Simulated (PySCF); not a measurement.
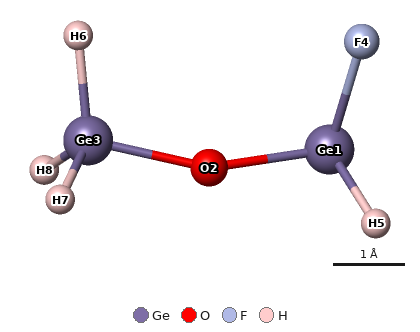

The structure as given in the input (ball-and-stick view, seen on its broad side; atoms are numbered from 1 in the order of the input). Sticks mark near contacts. Bond lengths as drawn: F–Ge 1.85 Å, Ge–H 1.48 to 1.63 Å and Ge–O 1.76 to 1.80 Å.

Run report: Ge₂H₄OF, geometry relaxation

The run: geometry relaxation of Ge₂H₄OF, multiplicity 2, SMILES [F][GeH][O][GeH3]. Method and program: PBE0-D3(BJ)/def2-SVP geometry optimisation, gas phase (PySCF 2.14.0).

The input:
```
{"job": {"xc": "PBE0", "basis": "def2-SVP", "d3": "d3bj", "grid": 2, "kind": "geom", "shake": 0.01}, "charge": 0, "multiplicity": 2}
Ge     1.592538    -1.209920    -0.426074
O      0.033034    -0.460794     0.052570
Ge    -1.330644     0.633025    -0.104034
F      2.759290     0.215902    -0.246314
H      1.913186    -1.849204     1.043354
H     -0.821257     1.977056    -0.559687
H     -1.857649     0.652344     1.296639
H     -2.242420     0.013038    -1.084353
```

The first line tells a small driver script what to run in PySCF; the rest is the geometry in Å.

Run on 1 CPU thread, shared host.

Launch command:
```bash
OMP_NUM_THREADS=1 python <driver script> task.json out
```

What the program printed:
```
step   0  E = -4330.12615963  max force = 0.044982
step   1  E = -4330.14037371  max force = 0.015170
step   2  E = -4330.14255436  max force = 0.003302
step   3  E = -4330.14289557  max force = 0.004142
step   4  E = -4330.14358337  max force = 0.005468
step   5  E = -4330.14386421  max force = 0.003765
step   6  E = -4330.14414254  max force = 0.000660
step   7  E = -4330.14415004  max force = 0.000333
optimisation converged
```

Trajectory as extended XYZ (Å, eV, eV/Å), 8 frames, from step=0 to step=7:
```
8
Properties=species:S:1:pos:R:3:forces:R:3 step=0 energy=-117828.73444
Ge    1.5925   -1.2099   -0.4261    0.4675   2.3131   2.0466
O     0.0330   -0.4608    0.0526    1.3177  -1.0875  -0.4661
Ge   -1.3306    0.6330   -0.1040    0.6950   0.2253   0.2260
F     2.7593    0.2159   -0.2463   -1.1531  -1.4892  -0.6162
H     1.9132   -1.8492    1.0433   -0.0300  -0.2495  -0.8449
H    -0.8213    1.9771   -0.5597    0.0820   0.5442  -0.1743
H    -1.8577    0.6523    1.2966   -0.4679   0.1470   0.6265
H    -2.2424    0.0130   -1.0843   -0.9112  -0.4032  -0.7976
8
Properties=species:S:1:pos:R:3:forces:R:3 step=1 energy=-117829.12123
Ge    1.5747   -1.1531   -0.3396    0.5268   0.3038   0.7801
O     0.0369   -0.4721    0.1439   -0.1052  -0.0805  -0.0077
Ge   -1.3360    0.6420   -0.0883    0.5264  -0.0989   0.1171
F     2.7258    0.1882   -0.3200   -0.2798  -0.2200  -0.2341
H     2.0694   -1.9604    0.9560   -0.2064   0.0033  -0.4975
H    -0.8094    1.9990   -0.5561    0.0279   0.1499  -0.0512
H    -1.9645    0.7137    1.2968   -0.1892   0.0703   0.1543
H    -2.2508    0.0141   -1.1207   -0.3004  -0.1279  -0.2609
8
Properties=species:S:1:pos:R:3:forces:R:3 step=2 energy=-117829.18057
Ge    1.5829   -1.1376   -0.2826    0.0653   0.0860  -0.0817
O     0.0357   -0.4791    0.2003   -0.1102  -0.0622   0.1698
Ge   -1.3253    0.6367   -0.0770    0.1666  -0.0243  -0.0582
F     2.6989    0.2099   -0.3652   -0.0363   0.0187  -0.0285
H     2.1009   -2.0119    0.9075   -0.0422  -0.0253   0.0085
H    -0.7802    1.9949   -0.5523   -0.0071  -0.0053   0.0029
H    -2.0272    0.7517    1.2846   -0.0224   0.0055  -0.0291
H    -2.2396    0.0068   -1.1431   -0.0137   0.0068   0.0161
8
Properties=species:S:1:pos:R:3:forces:R:3 step=3 energy=-117829.18985
Ge    1.5766   -1.1323   -0.2761    0.0296   0.0282  -0.1743
O     0.0287   -0.4965    0.2323   -0.0834  -0.1071   0.2130
Ge   -1.3132    0.6295   -0.0712    0.0323   0.0613  -0.1079
F     2.6622    0.2356   -0.3851    0.0043   0.0351   0.0041
H     2.1094   -2.0177    0.8952    0.0023  -0.0080   0.0490
H    -0.7473    1.9803   -0.5445   -0.0036  -0.0098   0.0052
H    -2.0488    0.7650    1.2708    0.0062  -0.0086  -0.0142
H    -2.2215    0.0074   -1.1493    0.0124   0.0088   0.0252
8
Properties=species:S:1:pos:R:3:forces:R:3 step=4 energy=-117829.20857
Ge    1.5380   -1.1186   -0.2682   -0.0905  -0.0829  -0.2154
O    -0.0095   -0.5796    0.3555    0.0303  -0.2230   0.2157
Ge   -1.2678    0.6007   -0.0506   -0.2812   0.2803  -0.1967
F     2.4900    0.3337   -0.4601    0.1152   0.0428   0.0551
H     2.1598   -2.0016    0.8563    0.1008   0.0431   0.0728
H    -0.6088    1.9181   -0.4993   -0.0015  -0.0263   0.0082
H    -2.1113    0.8027    1.2179    0.0628  -0.0383   0.0286
H    -2.1443    0.0162   -1.1794    0.0640   0.0043   0.0316
8
Properties=species:S:1:pos:R:3:forces:R:3 step=5 energy=-117829.21621
Ge    1.5257   -1.1197   -0.2709   -0.0842  -0.0370  -0.1154
O    -0.0229   -0.5985    0.3760    0.0362  -0.1578   0.1268
Ge   -1.2656    0.5998   -0.0508   -0.1936   0.1878  -0.1277
F     2.4665    0.3421   -0.4654    0.0702   0.0101   0.0394
H     2.1777   -1.9883    0.8512    0.0726   0.0400   0.0346
H    -0.5868    1.9086   -0.4911    0.0054  -0.0150   0.0027
H    -2.1162    0.8057    1.2115    0.0469  -0.0274   0.0249
H    -2.1322    0.0218   -1.1884    0.0466  -0.0008   0.0145
8
Properties=species:S:1:pos:R:3:forces:R:3 step=6 energy=-117829.22378
Ge    1.4907   -1.1225   -0.2722   -0.0107  -0.0189   0.0339
O    -0.0571   -0.6418    0.4201    0.0095  -0.0029  -0.0293
Ge   -1.2604    0.5976   -0.0515   -0.0183   0.0066   0.0225
F     2.4050    0.3568   -0.4796    0.0026   0.0122  -0.0053
H     2.2203   -1.9471    0.8383    0.0104  -0.0007  -0.0078
H    -0.5304    1.8847   -0.4682    0.0028   0.0006  -0.0033
H    -2.1240    0.8085    1.1994    0.0015   0.0035  -0.0002
H    -2.0980    0.0352   -1.2141    0.0022  -0.0004  -0.0105
8
Properties=species:S:1:pos:R:3:forces:R:3 step=7 energy=-117829.22399
Ge    1.4919   -1.1258   -0.2691   -0.0024   0.0025   0.0148
O    -0.0573   -0.6407    0.4160    0.0020  -0.0015  -0.0171
Ge   -1.2629    0.5987   -0.0517    0.0085  -0.0034   0.0112
F     2.4071    0.3528   -0.4838   -0.0072  -0.0028  -0.0011
H     2.2247   -1.9451    0.8436   -0.0001   0.0033  -0.0025
H    -0.5333    1.8872   -0.4651    0.0001   0.0011  -0.0009
H    -2.1264    0.8058    1.1998   -0.0006   0.0008  -0.0006
H    -2.0978    0.0387   -1.2177   -0.0004   0.0001  -0.0037
```

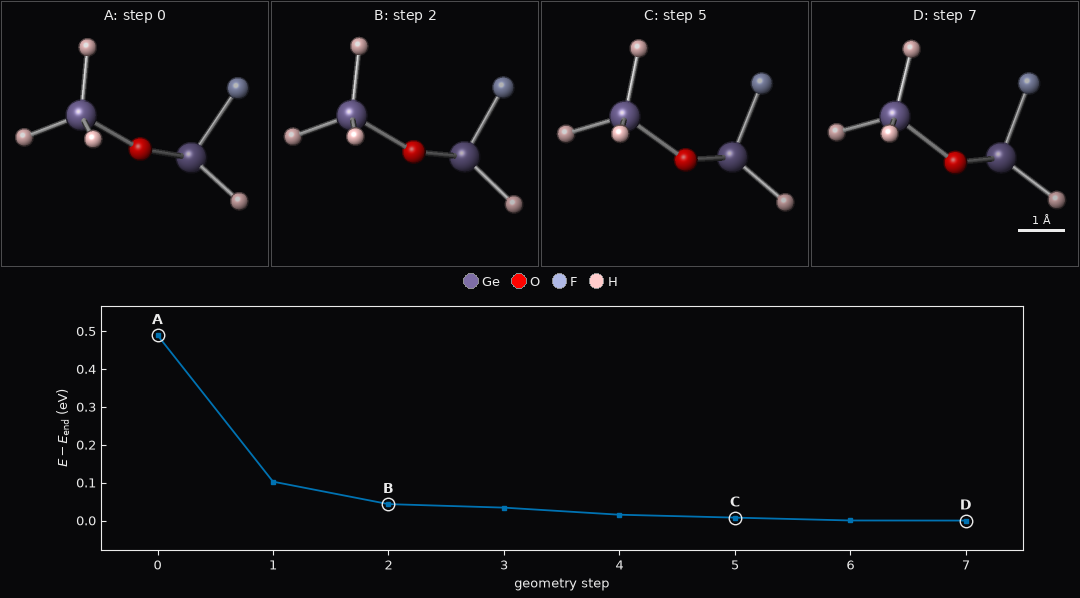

Frames of the relaxation (ball-and-stick view, seen at a tilt) above the curves, on which the letters mark them (steps are counted from 0).

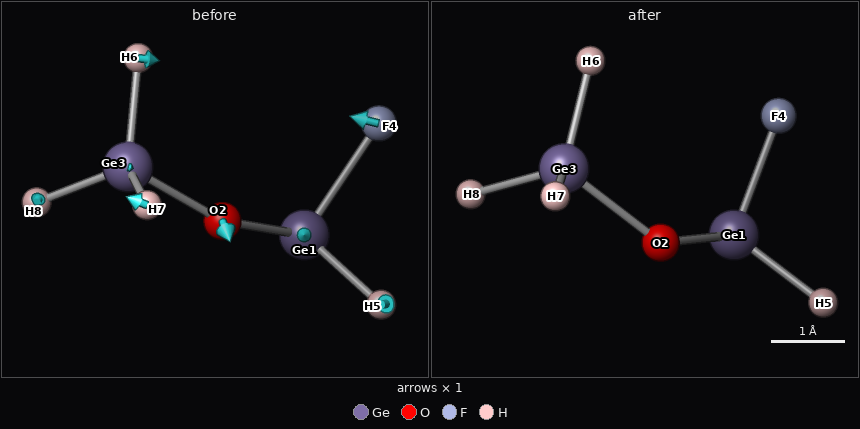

Before (left) and after (right) the relaxation, at one scale (ball-and-stick view, seen at a tilt). The teal arrows give the displacements, at true length. The atom that moves furthest after the best rigid fit is F4 (0.43 Å). By element the largest moves are F 0.43 Å, O 0.42 Å, H 0.36 Å, Ge 0.21 Å. Among the contacts that change: Ge1–F4 1.851 → 1.752 Å, Ge1–H5 1.634 → 1.564 Å, Ge3–H8 1.475 → 1.539 Å, Ge3–H7 1.497 → 1.535 Å. Among the angles that change: Ge1–O2–Ge3 155.7° → 132.9°, F4–Ge1–H5 95.2° → 106.5°, O2–Ge1–H5 95.4° → 106.2°. The energy falls by 0.490 eV in 7 geometry steps. Largest force component: 2.3 eV/Å at the start, 0.017 eV/Å at the end. (Atoms are counted from 1 in the order of the input.)

Results in brief:

- outcome: converged
- total energy: −4330.144150 hartree
- ⟨S²⟩: 0.753
- dipole moment: 1.56 D
- point group: C1
- wall time: 93 s
- peak memory: 0.53 GiB

Hardware used: one thread of Arm Neoverse V1. The machine was shared with other jobs.
